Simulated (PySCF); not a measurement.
# C₄H₇NSi: core binding energies at several levels of theory

Aim: compute the core binding energies of C₄H₇NSi (`N#CC1([SiH3])CC1`) at several levels, and see how far they spread and what each costs.

Computed with PySCF 2.14.0, with density-fitted response routines of our own, on a single molecule in the gas phase. Atoms count from 0, in the outputs and in this text.

### Step 1. Starting geometry

13 atoms, charge 0, multiplicity 1; geometry from: GFN2-xTB. The atoms were then displaced at random by about 0.01 Å, so the start is not that level's minimum.

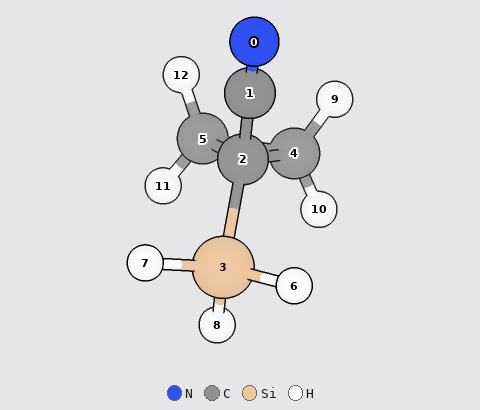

As it starts; nitrogen blue, carbon grey, silicon light orange, hydrogen white, atoms numbered.

### Step 2. Relaxing the molecule at PBE0-D3(BJ)/def2-SVP

The job: settings as JSON, then the geometry in Å.

```
{"job": {"xc": "PBE0", "basis": "def2-SVP", "d3": "d3bj", "grid": 1, "shake": 0.01, "kind": "geom"}, "charge": 0, "multiplicity": 1}
N     -0.132030     2.243350     1.796280
C     -0.124710     1.362520     1.082930
C     -0.063710     0.256630     0.199870
Si     1.741450    -0.135330    -0.412750
C     -1.236960     0.037600    -0.711770
C     -1.033730    -0.856930     0.457570
H      2.223110     1.021100    -1.139350
H      2.556740    -0.451750     0.742770
H      1.574410    -1.290600    -1.276280
H     -2.041570     0.761930    -0.646720
H     -1.048520    -0.335910    -1.685570
H     -0.687370    -1.870760     0.283840
H     -1.721300    -0.758740     1.298860
```

Started as:

```sh
$ OMP_NUM_THREADS=1 python probes_run.py task.json out
```

One launch serves the whole session: the jobs run in the order shown.

Log:

```text
step   0  E = -500.21303422  max force = 0.055224
step   1  E = -500.21960911  max force = 0.005280
step   2  E = -500.21976339  max force = 0.001158
step   3  E = -500.21977788  max force = 0.000323
optimisation converged
```

It took 40 s on 1 thread of Arm Neoverse N1, shared host; peak memory 0.49 GiB.

Relaxation path:

```tsv
step	energy from step 0 (eV)	largest force component (eV/Å)
0	0.0000	2.8397
1	-0.1789	0.2715
2	-0.1831	0.0595
3	-0.1835	0.0166
```

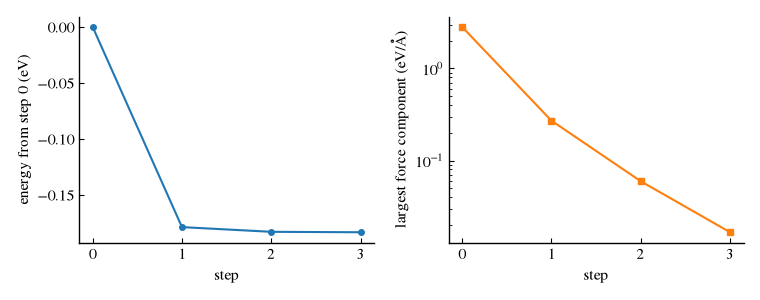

Energy and force, step by step.

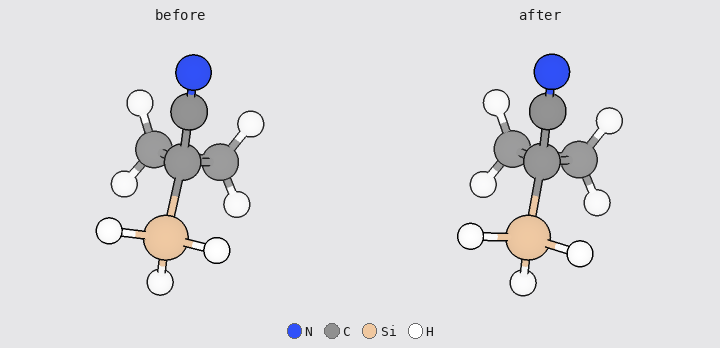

The geometry before (left) and after (right).

Close pairs (by a distance rule), those that changed most:

```tsv
bond	before (Å)	after (Å)	change (Å)
C2–Si3	1.946	1.890	-0.057
Si3–H6	1.448	1.491	+0.043
Si3–H8	1.452	1.494	+0.042
Si3–H7	1.449	1.491	+0.042
C4–H10	1.060	1.093	+0.034
N0–C1	1.133	1.160	+0.026
C2–C5	1.499	1.523	+0.024
C2–C4	1.502	1.522	+0.020
```

The final coordinates are the input of the step that follows.

```tsv
at the end point	value
point group (found at 0.08 Å tolerance)	Cs
rotational constants (GHz, main isotopes)	3.579, 2.610, 1.746
dipole moment (D)	4.02
```

### Step 3. Core holes by ΔSCF: SCAN, X2C

The job: settings as JSON, then the geometry in Å.

```
{"job": {"kind": "xps"}, "charge": 0, "multiplicity": 1}
N      0.001360     1.883089     1.888457
C     -0.012049     0.982205     1.158188
C      0.014337    -0.135357     0.255836
Si     1.719300    -0.556507    -0.441339
C     -1.206334    -0.361765    -0.625168
C     -0.962550    -1.272740     0.521695
H      2.257488     0.593160    -1.223543
H      2.658466    -0.903455     0.663585
H      1.526623    -1.737195    -1.336682
H     -2.014791     0.368976    -0.546315
H     -1.024129    -0.729143    -1.638801
H     -0.609486    -2.289320     0.326377
H     -1.598483    -1.174634     1.404831
```

Method: delta-SCF UKS SCAN, pcX-2 on the ionised atom, pcseg-1 elsewhere, spin-free X2C.

Log:

```text
ground state, core basis on atom 0 (N), 154 functions
  cycle   1  E = -501.28184015  |g| = 4.55e-01
  cycle   2  E = -501.10986058  |g| = 9.81e-01
  cycle   3  E = -501.31889430  |g| = 2.54e-01
  cycle   4  E = -501.33399675  |g| = 5.06e-02
  cycle   5  E = -501.33459053  |g| = 1.61e-02
  cycle   6  E = -501.33465047  |g| = 4.77e-03
  cycle   7  E = -501.33465714  |g| = 1.69e-03
  cycle   8  E = -501.33465669  |g| = 6.68e-04
  cycle   9  E = -501.33465752  |g| = 1.55e-04
  E(ground) = -501.37468788 Eh
hole in N 1s of atom 0
  cycle   1  E = -485.75265837  |g| = 1.84e+00
  cycle   2  E = -483.58547500  |g| = 2.60e+00
  cycle   3  E = -486.13764333  |g| = 7.54e-01
  cycle   4  E = -486.34275482  |g| = 4.77e-01
  cycle   5  E = -486.45838095  |g| = 1.52e-01
  cycle   6  E = -486.46494073  |g| = 6.74e-02
  cycle   7  E = -486.46698389  |g| = 1.69e-02
  cycle   8  E = -486.46720029  |g| = 6.44e-03
  cycle   9  E = -486.46725935  |g| = 4.60e-03
  cycle  10  E = -486.46728659  |g| = 2.10e-03
  cycle  11  E = -486.46729038  |g| = 6.65e-04
  cycle  12  E = -486.46729007  |g| = 1.44e-04
  E(ion) = -486.50704106 Eh   <S^2> = 0.8052   hole on atom = 1.000   binding energy = 404.569 eV
ground state, core basis on atom 1 (C), 154 functions
  cycle   1  E = -501.32442745  |g| = 5.80e-02
  cycle   2  E = -501.32405747  |g| = 4.45e-02
  cycle   3  E = -501.32359276  |g| = 6.33e-02
  cycle   4  E = -501.32448476  |g| = 8.46e-03
  cycle   5  E = -501.32450249  |g| = 4.03e-04
  E(ground) = -501.36804594 Eh
hole in C 1s of atom 1
  cycle   1  E = -490.04310206  |g| = 1.51e+00
  cycle   2  E = -486.01488190  |g| = 2.77e+00
  cycle   3  E = -490.01673280  |g| = 9.29e-01
  cycle   4  E = -490.04867090  |g| = 1.09e+00
  cycle   5  E = -490.58496894  |g| = 1.32e-01
  cycle   6  E = -490.58798081  |g| = 1.14e-01
  cycle   7  E = -490.59469469  |g| = 2.12e-02
  cycle   8  E = -490.59499769  |g| = 7.70e-03
  cycle   9  E = -490.59510066  |g| = 4.70e-03
  cycle  10  E = -490.59516266  |g| = 3.17e-03
  cycle  11  E = -490.59518478  |g| = 1.92e-03
  cycle  12  E = -490.59518974  |g| = 4.27e-04
  E(ion) = -490.63673893 Eh   <S^2> = 0.8103   hole on atom = 1.000   binding energy = 292.014 eV
ground state, core basis on atom 2 (C), 154 functions
  cycle   1  E = -501.32301036  |g| = 6.25e-02
  cycle   2  E = -501.32196515  |g| = 7.28e-02
  cycle   3  E = -501.32235550  |g| = 6.01e-02
  cycle   4  E = -501.32318003  |g| = 7.73e-03
  cycle   5  E = -501.32319190  |g| = 1.28e-03
  cycle   6  E = -501.32319079  |g| = 2.29e-04
  E(ground) = -501.36502703 Eh
hole in C 1s of atom 2
  cycle   1  E = -490.01855630  |g| = 1.53e+00
  cycle   2  E = -488.39210798  |g| = 2.41e+00
  cycle   3  E = -490.24056581  |g| = 8.85e-01
  cycle   4  E = -490.40657806  |g| = 6.44e-01
  cycle   5  E = -490.59769248  |g| = 1.09e-01
  cycle   6  E = -490.60244806  |g| = 2.62e-02
  cycle   7  E = -490.60279366  |g| = 1.00e-02
  cycle   8  E = -490.60285953  |g| = 4.49e-03
  cycle   9  E = -490.60287988  |g| = 2.50e-03
  cycle  10  E = -490.60289239  |g| = 1.11e-03
  cycle  11  E = -490.60289435  |g| = 5.39e-04
  cycle  12  E = -490.60289612  |g| = 2.96e-04
  E(ion) = -490.64353966 Eh   <S^2> = 0.7747   hole on atom = 1.000   binding energy = 291.747 eV
ground state, core basis on atom 3 (Si), 165 functions
  cycle   1  E = -501.41381004  |g| = 2.87e-01
  cycle   2  E = -501.41386012  |g| = 3.63e-02
  cycle   3  E = -501.41373069  |g| = 3.59e-02
  cycle   4  E = -501.41383192  |g| = 2.56e-02
  cycle   5  E = -501.41397891  |g| = 3.50e-03
  cycle   6  E = -501.41398099  |g| = 5.43e-04
  cycle   7  E = -501.41398074  |g| = 8.78e-05
  E(ground) = -501.41406715 Eh
hole in Si 1s of atom 3
  cycle   1  E = -432.47000148  |g| = 4.35e+00
  cycle   2  E = -432.47430767  |g| = 2.17e+00
  cycle   3  E = -432.95438872  |g| = 1.02e+00
  cycle   4  E = -433.24712688  |g| = 7.65e-01
  cycle   5  E = -433.48031888  |g| = 3.15e-01
  cycle   6  E = -433.52852735  |g| = 5.80e-02
  cycle   7  E = -433.52979607  |g| = 2.81e-02
  cycle   8  E = -433.53021878  |g| = 6.53e-03
  cycle   9  E = -433.53024298  |g| = 2.09e-03
  cycle  10  E = -433.53024433  |g| = 6.80e-04
  cycle  11  E = -433.53024453  |g| = 2.39e-04
  E(ion) = -433.53824524 Eh   <S^2> = 0.7524   hole on atom = 1.000   binding energy = 1846.995 eV
hole in Si 2p of atom 3
  cycle   1  E = -497.12871537  |g| = 1.23e+00
  cycle   2  E = -496.94768751  |g| = 1.13e+00
  cycle   3  E = -497.33921586  |g| = 4.76e-01
  cycle   4  E = -497.41165895  |g| = 3.02e-01
  cycle   5  E = -497.44867754  |g| = 9.52e-02
  cycle   6  E = -497.45315081  |g| = 2.47e-02
  cycle   7  E = -497.45346726  |g| = 6.27e-03
  cycle   8  E = -497.45348653  |g| = 2.13e-03
  cycle   9  E = -497.45349035  |g| = 4.36e-04
  E(ion) = -497.46509742 Eh   <S^2> = 0.7526   hole on atom = 1.002   binding energy = 107.457 eV
  2p3/2 = 107.236 eV   2p1/2 = 107.859 eV
ground state, core basis on atom 4 (C), 154 functions
  cycle   1  E = -501.32096227  |g| = 5.98e-02
  cycle   2  E = -501.32094246  |g| = 2.54e-02
  cycle   3  E = -501.32082719  |g| = 3.51e-02
  cycle   4  E = -501.32107706  |g| = 1.41e-02
  cycle   5  E = -501.32112572  |g| = 2.24e-03
  cycle   6  E = -501.32112739  |g| = 2.61e-04
  E(ground) = -501.36286690 Eh
hole in C 1s of atom 4
  cycle   1  E = -490.03336836  |g| = 1.51e+00
  cycle   2  E = -488.98472933  |g| = 2.04e+00
  cycle   3  E = -490.43868497  |g| = 6.05e-01
  cycle   4  E = -490.37538215  |g| = 6.94e-01
  cycle   5  E = -490.60370216  |g| = 1.11e-01
  cycle   6  E = -490.60922736  |g| = 2.48e-02
  cycle   7  E = -490.60956665  |g| = 6.92e-03
  cycle   8  E = -490.60959840  |g| = 3.55e-03
  cycle   9  E = -490.60960599  |g| = 1.83e-03
  cycle  10  E = -490.60960895  |g| = 7.43e-04
  cycle  11  E = -490.60960972  |g| = 2.68e-04
  E(ion) = -490.65003298 Eh   <S^2> = 0.7725   hole on atom = 1.000   binding energy = 291.511 eV
```

Run time: 80 s. Hardware: 1 thread of Arm Neoverse N1, shared host; peak memory 0.62 GiB.

Binding energies by hole, beside the orbital energy of the ground state; the difference holds orbital relaxation and, for a density functional, its self-interaction error:

```tsv
hole	stands for	environment	ΔSCF (eV; 2p as the shell's mean)	−ε (eV)	⟨S²⟩
N1s on N0	N0	nitrile nitrogen	404.57	385.8	0.805
C1s on C1	C1	nitrile carbon	292.01	274.6	0.810
C1s on C2	C2	three-membered-ring carbon	291.75	275.3	0.775
Si1s on Si3	Si3	silicon bonded to C, 3 H	1847.00	1793.9	0.752
Si2p on Si3	Si3	silicon bonded to C, 3 H	107.44	96.7	0.753
C1s on C4	C4, C5	three-membered-ring carbon	291.51	274.8	0.772
```

Each hole run stands for the others of its class of like atoms.

With the spin-orbit splitting: Si3 2p3/2 107.24, 2p1/2 107.86 eV. The table gives each 2p level as the mean over the whole 2p shell (two parts 2p3/2, one part 2p1/2), which differs a little from the single hole in the log.

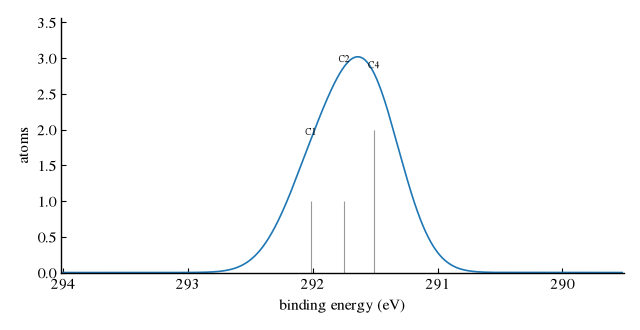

The C1s photoelectron lines, weighted by the number of atoms. Lines are broadened to a width of 0.60 eV (Gaussian).

### Step 4. Core holes by ΔSCF: B3LYP, X2C

The job, as its differences from that of step 3:

```diff
@@ -1,2 +1,2 @@
-{"job": {"kind": "xps"}, "charge": 0, "multiplicity": 1}
+{"job": {"kind": "xps", "xc": "B3LYP"}, "charge": 0, "multiplicity": 1}
 N      0.001360     1.883089     1.888457
```

With the program's defaults for keys left out, this is: delta-SCF UKS B3LYP, pcX-2 on the ionised atom, pcseg-1 elsewhere, spin-free X2C.

Log:

```text
ground state, core basis on atom 0 (N), 154 functions
  cycle   1  E = -501.42066870  |g| = 4.65e-01
  cycle   2  E = -501.22256998  |g| = 1.06e+00
  cycle   3  E = -501.47073454  |g| = 1.23e-01
  cycle   4  E = -501.47421483  |g| = 4.50e-02
  cycle   5  E = -501.47470996  |g| = 9.83e-03
  cycle   6  E = -501.47473570  |g| = 2.01e-03
  cycle   7  E = -501.47473798  |g| = 4.18e-04
  E(ground) = -501.47447903 Eh
hole in N 1s of atom 0
  cycle   1  E = -485.89923386  |g| = 1.85e+00
  cycle   2  E = -484.36481244  |g| = 2.45e+00
  cycle   3  E = -486.38983123  |g| = 6.36e-01
  cycle   4  E = -486.51962923  |g| = 3.91e-01
  cycle   5  E = -486.59982064  |g| = 9.53e-02
  cycle   6  E = -486.60270143  |g| = 3.39e-02
  cycle   7  E = -486.60318496  |g| = 1.05e-02
  cycle   8  E = -486.60324830  |g| = 3.10e-03
  cycle   9  E = -486.60325904  |g| = 1.66e-03
  cycle  10  E = -486.60326399  |g| = 9.02e-04
  cycle  11  E = -486.60326414  |g| = 1.76e-04
  E(ion) = -486.60302110 Eh   <S^2> = 0.7738   hole on atom = 1.000   binding energy = 404.673 eV
ground state, core basis on atom 1 (C), 154 functions
  cycle   1  E = -501.46686036  |g| = 5.41e-02
  cycle   2  E = -501.46542070  |g| = 8.95e-02
  cycle   3  E = -501.46698029  |g| = 2.58e-02
  cycle   4  E = -501.46712203  |g| = 4.69e-03
  cycle   5  E = -501.46712631  |g| = 4.99e-04
  E(ground) = -501.46690702 Eh
hole in C 1s of atom 1
  cycle   1  E = -490.18650108  |g| = 1.51e+00
  cycle   2  E = -489.16854873  |g| = 2.04e+00
  cycle   3  E = -490.57816704  |g| = 6.11e-01
  cycle   4  E = -490.66315157  |g| = 3.72e-01
  cycle   5  E = -490.71193728  |g| = 1.66e-01
  cycle   6  E = -490.72735702  |g| = 2.39e-02
  cycle   7  E = -490.72771373  |g| = 6.49e-03
  cycle   8  E = -490.72778314  |g| = 3.76e-03
  cycle   9  E = -490.72782289  |g| = 2.40e-03
  cycle  10  E = -490.72783916  |g| = 1.30e-03
  cycle  11  E = -490.72784182  |g| = 2.74e-04
  E(ion) = -490.72760603 Eh   <S^2> = 0.7789   hole on atom = 1.000   binding energy = 292.231 eV
ground state, core basis on atom 2 (C), 154 functions
  cycle   1  E = -501.46363931  |g| = 4.42e-02
  cycle   2  E = -501.46355496  |g| = 2.69e-02
  cycle   3  E = -501.46362449  |g| = 2.12e-02
  cycle   4  E = -501.46370642  |g| = 1.05e-02
  cycle   5  E = -501.46373022  |g| = 3.15e-04
  cycle   6  E = -501.46373098  |g| = 8.31e-05
  E(ground) = -501.46353691 Eh
hole in C 1s of atom 2
  cycle   1  E = -490.16595039  |g| = 1.53e+00
  cycle   2  E = -489.00668864  |g| = 2.18e+00
  cycle   3  E = -490.53896090  |g| = 6.85e-01
  cycle   4  E = -490.61205185  |g| = 5.43e-01
  cycle   5  E = -490.74052626  |g| = 6.78e-02
  cycle   6  E = -490.74241356  |g| = 1.64e-02
  cycle   7  E = -490.74255096  |g| = 3.59e-03
  cycle   8  E = -490.74255797  |g| = 1.56e-03
  cycle   9  E = -490.74255980  |g| = 4.91e-04
  E(ion) = -490.74226788 Eh   <S^2> = 0.7603   hole on atom = 1.000   binding energy = 291.741 eV
ground state, core basis on atom 3 (Si), 165 functions
  cycle   1  E = -501.52823726  |g| = 1.65e-01
  cycle   2  E = -501.52828817  |g| = 4.12e-02
  cycle   3  E = -501.52827133  |g| = 3.33e-02
  cycle   4  E = -501.52842892  |g| = 1.86e-02
  cycle   5  E = -501.52850239  |g| = 3.68e-03
  cycle   6  E = -501.52850454  |g| = 3.27e-04
  E(ground) = -501.52841881 Eh
hole in Si 1s of atom 3
  cycle   1  E = -432.62281099  |g| = 4.39e+00
  cycle   2  E = -432.93602600  |g| = 2.01e+00
  cycle   3  E = -433.44903835  |g| = 7.07e-01
  cycle   4  E = -433.56057036  |g| = 5.54e-01
  cycle   5  E = -433.68410273  |g| = 1.90e-01
  cycle   6  E = -433.70110290  |g| = 3.05e-02
  cycle   7  E = -433.70152299  |g| = 1.00e-02
  cycle   8  E = -433.70157624  |g| = 2.03e-03
  cycle   9  E = -433.70157926  |g| = 3.55e-04
  E(ion) = -433.70148836 Eh   <S^2> = 0.7519   hole on atom = 1.000   binding energy = 1845.665 eV
hole in Si 2p of atom 3
  cycle   1  E = -497.25089347  |g| = 1.23e+00
  cycle   2  E = -497.24228661  |g| = 9.95e-01
  cycle   3  E = -497.53475592  |g| = 3.07e-01
  cycle   4  E = -497.56106096  |g| = 2.08e-01
  cycle   5  E = -497.57841071  |g| = 5.60e-02
  cycle   6  E = -497.57993688  |g| = 1.30e-02
  cycle   7  E = -497.58002624  |g| = 2.06e-03
  cycle   8  E = -497.58002943  |g| = 5.94e-04
  cycle   9  E = -497.58002959  |g| = 1.74e-04
  E(ion) = -497.57993548 Eh   <S^2> = 0.7525   hole on atom = 1.002   binding energy = 107.444 eV
  2p3/2 = 107.223 eV   2p1/2 = 107.842 eV
ground state, core basis on atom 4 (C), 154 functions
  cycle   1  E = -501.46249586  |g| = 4.48e-02
  cycle   2  E = -501.46246620  |g| = 2.37e-02
  cycle   3  E = -501.46246925  |g| = 2.47e-02
  cycle   4  E = -501.46259402  |g| = 9.50e-03
  cycle   5  E = -501.46261251  |g| = 1.24e-03
  cycle   6  E = -501.46261233  |g| = 9.39e-05
  E(ground) = -501.46239897 Eh
hole in C 1s of atom 4
  cycle   1  E = -490.17887509  |g| = 1.52e+00
  cycle   2  E = -489.39955574  |g| = 1.91e+00
  cycle   3  E = -490.66352428  |g| = 4.34e-01
  cycle   4  E = -490.63431457  |g| = 4.98e-01
  cycle   5  E = -490.74482844  |g| = 6.66e-02
  cycle   6  E = -490.74684958  |g| = 1.17e-02
  cycle   7  E = -490.74692978  |g| = 2.21e-03
  cycle   8  E = -490.74693434  |g| = 8.79e-04
  cycle   9  E = -490.74693514  |g| = 3.62e-04
  E(ion) = -490.74673835 Eh   <S^2> = 0.7611   hole on atom = 1.000   binding energy = 291.588 eV
```

Run time: 98 s. Hardware: 1 thread of Arm Neoverse N1, shared host; peak memory 0.64 GiB.

The holes in one table. −ε is the ground-state orbital energy:

```tsv
hole	stands for	environment	ΔSCF (eV; 2p as the shell's mean)	−ε (eV)	⟨S²⟩
N1s on N0	N0	nitrile nitrogen	404.67	389.7	0.774
C1s on C1	C1	nitrile carbon	292.23	278.0	0.779
C1s on C2	C2	three-membered-ring carbon	291.74	278.5	0.760
Si1s on Si3	Si3	silicon bonded to C, 3 H	1845.66	1803.4	0.752
Si2p on Si3	Si3	silicon bonded to C, 3 H	107.43	99.3	0.753
C1s on C4	C4, C5	three-membered-ring carbon	291.59	278.1	0.761
```

Each hole run stands for the others of its class of like atoms.

With the spin-orbit splitting: Si3 2p3/2 107.22, 2p1/2 107.84 eV. The table gives each 2p level as the mean over the whole 2p shell (two parts 2p3/2, one part 2p1/2), which differs a little from the single hole in the log.

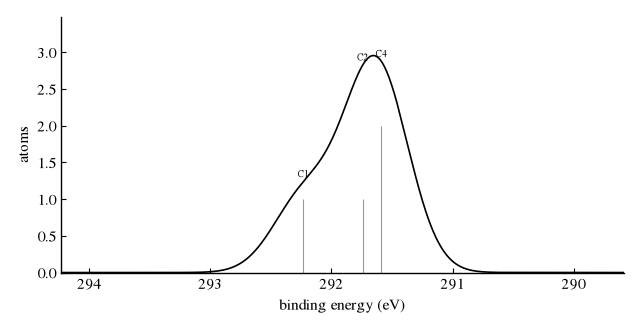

The C1s photoelectron lines, weighted by the number of atoms. Lines are broadened to a width of 0.60 eV (Gaussian).

[end of part 1 of 4]
